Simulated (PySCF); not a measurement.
C5H8F2GeO

Input

```
{"job": {"kind": "uv", "xc": "CAM-B3LYP", "basis": "def2-SVPD", "ip": true}, "charge": 0, "multiplicity": 1}
F      2.449306    -0.757329    -1.250432
C      2.817366    -0.821118     0.058378
F      3.717545    -1.793347     0.176517
O      1.766065    -1.130785     0.838906
C      0.757943    -0.125952     0.908903
C     -0.122641    -0.388507     2.091134
C     -1.456111    -0.352633     1.956546
C     -2.090638    -0.069138     0.624468
Ge    -0.547803    -0.107489    -0.603251
H      3.281439     0.153779     0.311760
H      1.251799     0.861989     1.014335
H      0.353984    -0.598425     3.054549
H     -2.097342    -0.526463     2.828425
H     -2.572980     0.923172     0.612298
H     -2.877030    -0.801263     0.382113
H     -0.472043    -1.393280    -1.435729
H     -0.429088     1.137304    -1.499389
```

Launched as:

```sh
OMP_NUM_THREADS=1 python probes_run.py task.json out
```

Geometry: PBE0-D3(BJ)/def2-SVP.

These are results of PySCF, CAM-B3LYP/def2-SVPD, SCF density, gas phase, not measurements.

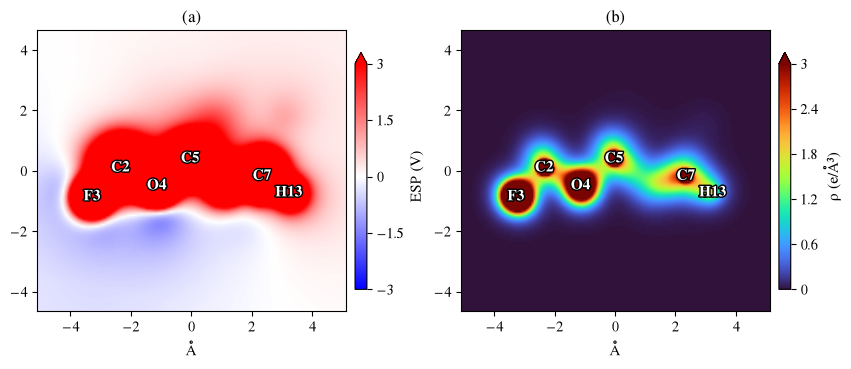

Figure 1. (a) molecular electrostatic potential; (b) total electron density on the plane of atoms F3, C2 and O4.

> Read the bonding off the picture.

- Atoms in the plane: C, F, O and H.
- C–F (1.33 Å): ρ at the midpoint is about 2.4 e/Å³.
- C–O (1.35 Å): ρ at the midpoint is about 2.5 e/Å³, with its minimum of 2.2 e/Å³ about 0.5 Å from C.
- C–H (1.10 Å): ρ is about 2 e/Å³ halfway.
- C–O (1.43 Å): ρ at the midpoint is about 2 e/Å³, with its minimum of 1.6 e/Å³ about 0.5 Å from C.
- In this plane, outside the dense part of the molecule, the potential is most negative (−1.4 V) near O4.

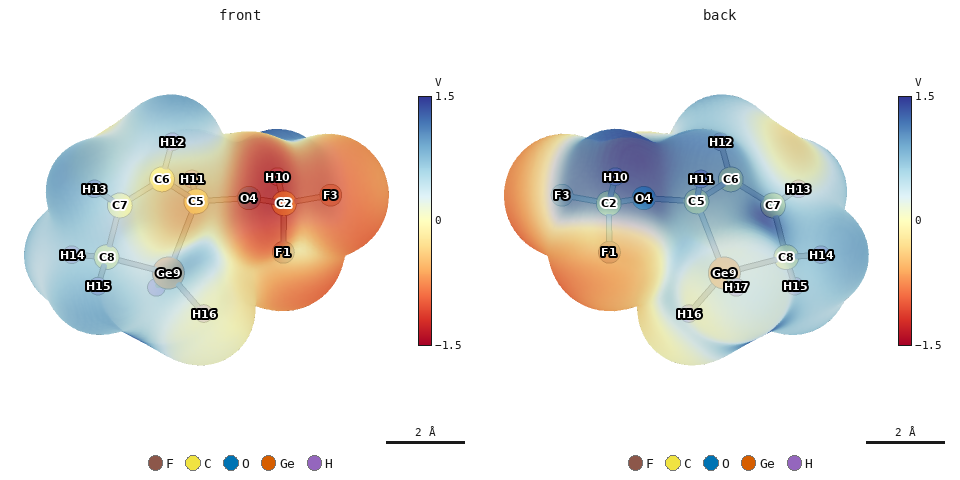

Figure 2. The molecular electrostatic potential painted on the density surface at 0.002 e/bohr³, seen from the front and from behind; red is negative and blue positive.

> Which sites attract a positive test charge, and which a negative one?

A positive charge is drawn to the negative regions and a negative charge to the positive ones. The most negative region (about −1.2 V) lies over O4, the most positive (about +1.4 V) over Ge9, H10 and H11. O4 is a likely acceptor of a hydrogen bond.

> How polar is the molecule by this calculation?

Its dipole moment is 3.14 D.

The TDDFT CAM-B3LYP/def2-SVPD run behind this (17 atoms in its input) took 10 min (wall time) on one thread of Arm Neoverse N1, with a peak memory of 1.4 GiB. The host was shared with other jobs.
